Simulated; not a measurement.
# Single-point calculation, with input and output: Al

The run: single-point calculation of Al (2 atoms in the cell). Method and program: DFT, PBE, plane waves, PAW, no spin polarisation.

The structure was made by a generator, so it may or may not be a known phase. Figures and captions count atoms from 1; the log counts them from 0 in places.

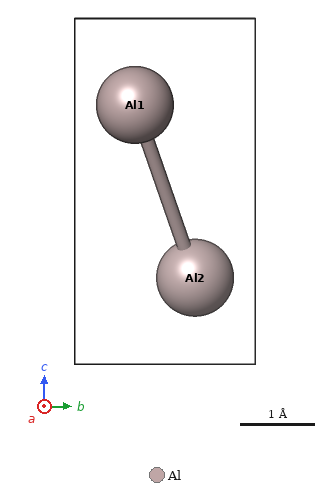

The input geometry (ball-and-stick view of the cell of the calculation, set on other vectors, along the a axis; atoms are numbered from 1 in the order of the input).

The input
```yaml
crystal:
  lattice:
    - [1.425419603, -2.4688534796, 0.0]
    - [1.425419603, 2.4688534796, 0.0]
    - [0.0, 0.0, 4.7279807961]
  atoms:
    - { symbol: Al, position: [0.3333280162, 0.6666719838, 0.75] }
    - { symbol: Al, position: [0.6666719838, 0.3333280162, 0.25] }
basis:
  ecutwfc: 420
kpoints:
  mp_grid: { grid: [22, 22, 12] }
hamiltonian:
  xc: pbe
scf:
  occupations: { method: gaussian, width: 0.1 }
  mixing: { preconditioner: none }
output:
  forces: true
  eigenvalues: true
  stress: true
```

Command:
```bash
dft run input.yaml --threads 1 --pin off --max-ram 2560MiB --backend cpu --events-out ev --progress --plain --runs-dir out
```

Output
```
Warning: 16 symmetry operations that the atoms keep within the bar at which the run's group was sought (crystal.symmetry.tolerance 1.0e-5, or twice it) were not taken beside the 8 unitary ones that the detection took (of a slab, those that keep its plane). If the more symmetric cell is meant, write the vectors of crystal.lattice to more decimals, or, with the positions in fractional coordinates, give it by lengths and angles (which lays the cell in the standard orientation, to which the deck's other Cartesian keys then refer), with the lengths that are meant to be equal typed equal, the angles likewise, and each angle that the symmetry fixes typed at its exact value (of a frozen-density pass: in the run whose state it reads). The detection then takes those 16 too, where the atoms keep them as a group. The lattice (crystal.lattice as typed, or as saved on a frozen-density pass laid at its state's geometry) misses each of them by more than the tolerance, the farthest off changing a squared length by the fraction 3.2e-5. The run does not impose them: its cell is that one, or, where this deck is also told that its lattice was moved onto its group, that cell laid onto the operations that were taken. If the cell is strained on purpose, what lies past the tolerance is rightly left out.
Engine: dft, aarch64-unknown-linux-gnu
Pseudopotentials: kind: paw
Pseudopotential: Al, paw, valence charge 3, recommended cutoff 420 eV (normal), Al.paw
Functional definition: PBE
  parameter kappa = 0.804
  parameter beta = 0.06672455060314922
  exchange = pbe_x(kappa = kappa, mu = beta*pi^2/3)
  correlation = pbe_c(beta = beta)
Crystal: 2 atoms, lattice volume = 33.277 Å³
Basis set: ecut = 420 eV, 651 PW (Γ), exchange–correlation on 40×40×64 points (8 copies of the dense FFT grid, shifted against one another)
Bands: 7, of which v1, the nominal top of the filled ones, is band 3 counted from 1 (2 counted from 0)
Symmetry: 8 space group operations
Space group: Cmcm (ITA 63), of the structure as read, at distance tolerance 3.2e-5 Å
k-points: 931 of 5808
Non-local potential: Al, projectors of the file, l = 0: 2, l = 1: 2, l = 2: 1
PAW form: soft (Blöchl's): semilocal exchange-correlation on the pseudo side does not see the compensation charge
PAW one-centre angular grid: Al, 110 points (default); XC on 64 Gauss nodes
Initial density: superposition of atomic densities (neutral atoms: chi_scale 0, normalization atom), corrected by the library's trained network
Initial wavefunctions: pseudopotential atomic-orbital guess
Functional: x = pbe(κ = 0.804, μ = 0.2195149727645171), c = pbe(β = 0.06672455060314922)
SCF iter   1: F=—  HF=-1074.944077 eV  |F-HF|=—  |Δ(HF+E_count)|=         —  Δρ=1.81e-3  dr2=1.32e-3  ethr=1.77e-3  ⟨swp⟩=5.2  Hψ=52429  notcnv=0
SCF iter   2: F=—  HF=-1074.943841 eV  |F-HF|=—  |Δ(HF+E_count)|=   2.36e-4  Δρ=7.31e-4  dr2=2.00e-4  ethr=2.20e-5  ⟨swp⟩=1.1  Hψ=14085  notcnv=0
SCF iter   3: F=—  HF=-1074.943804 eV  |F-HF|=—  |Δ(HF+E_count)|=   3.64e-5  Δρ=5.02e-5  dr2=3.18e-7  ethr=3.33e-6  ⟨swp⟩=1.4  Hψ=7150  notcnv=0
SCF iter   4: F=—  HF=-1074.943828 eV  |F-HF|=—  |Δ(HF+E_count)|=   2.34e-5  Δρ=7.98e-6  dr2=1.81e-8  ethr=5.30e-9  ⟨swp⟩=2.0  Hψ=9134  notcnv=0
iter 5 did not close the SCF: its close was put off for the readings that it lacked (scf_convergence_deferred on its scf_iter line)
SCF iter   5: F=-1074.943828 eV  HF=-1074.943828 eV  |F-HF|=4.43e-11  |Δ(HF+E_count)|=  4.05e-10  Δρ=8.97e-7  dr2=1.68e-10  ethr=3.01e-10  ⟨swp⟩=1.5  Hψ=7659  notcnv=0
SCF iter   6: F=-1074.943828 eV  HF=-1074.943828 eV  |F-HF|=4.55e-13  |Δ(HF+E_count)|=  4.66e-11  Δρ=1.90e-7  dr2=9.26e-12  ethr=2.80e-12  ⟨swp⟩=1.6  Hψ=22521  notcnv=0
SCF 1 converged in 6 iterations: F = -1074.943828 eV  dr2 = 9.26e-12
  greatest PAW one-centre occupation: 0.454 electrons in one spin orbital (limit 2), on the Al atom at site 1 (counted from 0), in its partial waves of l = 0
SCF converged after 6 iterations
Free energy (F): -1074.943828 eV
Harris-Foulkes:  -1074.943828 eV  (|F-HF|=4.55e-13)
Internal energy: -1074.940011 eV  (E = F + TS)
E sigma→0 (E₀):  -1074.941919 eV
Entropy (-TS):   -0.003817 eV (-1.908 meV/atom)
Fermi energy:    7.845361 eV
--- Per-component energies (eV) ---
  E_band       = 20.799949
  E_kinetic    = 45.216387
  E_local      = 19.507800  (includes V_loc(G=0)·N_el)
  E_nonlocal   = 20.752006
  E_hartree    = 0.190549
  E_xc         = -79.358521
  E_vxc        = -57.762922  (∫ρ·V_xc dr)
  E_paw        = -934.637081  (= ΣΔE_a)
  E_vpaw       = -7.294415  (= ΣTr[D̂ρ^β])
  E_aug_tail   = -0.000004  (compensation charges beyond the density's cutoff)
  E_ewald      = -146.611147
  E_smearing   = -0.003817  (= −TS)
  E_closure    = 0.000000  (closes the sum)
  Σ components = -1074.943828   (vs F -1074.943828, Δ=0.00e0)
--- Forces (eV/Å), atoms counted from 1 ---
  atom   1  Al     0.00000000    -0.00004772     0.00000000
  atom   2  Al     0.00000000     0.00004772     0.00000000
  max |Σ_I F_I| component: 0.00e0 eV/Å
--- Stress (GPa, compression-positive) ---
        0.012654       0.000000       0.000000
        0.000000       0.014013       0.000000
        0.000000       0.000000       0.045038
  P = ⅓ Tr σ = 0.0239 GPa (0.239 kbar)
--- Band table (eV; the first three rows and the last of 931) ---
  k-point 0: bands = ["-3.2156", "3.2256", "3.2959", "18.5908", "18.5913", "18.9310", "18.9314"]
  k-point 1: bands = ["-3.1696", "2.2439", "4.3588", "18.6262", "18.6267", "18.8191", "18.9698"]
  k-point 2: bands = ["-3.0318", "1.3104", "5.5353", "17.3344", "18.7318", "18.7323", "19.0854"]
  k-point 930: bands = ["3.9853", "3.9853", "4.6778", "4.6778", "15.0069", "15.0069", "15.3685"]
```

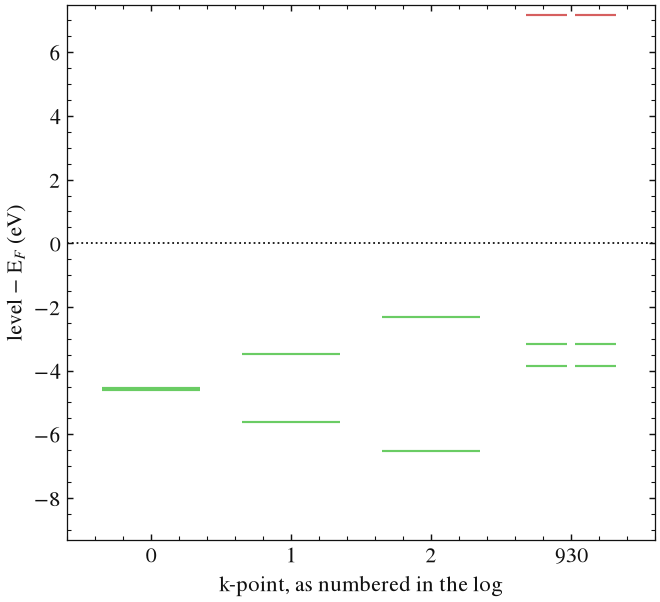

Kohn–Sham levels near the Fermi level (dotted) at the few k-points that the log prints; levels within 0.02 eV of each other stand side by side. The system is metallic on the full mesh.

Key numbers

| quantity | value |
| --- | --- |
| outcome | converged |
| space group (tolerance 0.01 Å) | P6₃/mmc (194) |
| electrons treated | 6 |
| free energy | −1074.9438 eV |
| Fermi energy | 7.845 eV |
| gap on the k-point mesh | none (metallic) |
| pressure | 0.02 GPa |
| largest force (length of the vector) | under 0.001 eV/Å |
| hardware | 1 thread of Arm Neoverse V1, 24 GiB of memory available, shared host |
| wall time | 15 s |
| peak memory | 0.5 GiB |

Remarks

Settings chosen away from the usual ones: scf.mixing.preconditioner set to none. Warnings of the run: near-symmetries of the structure were not used.
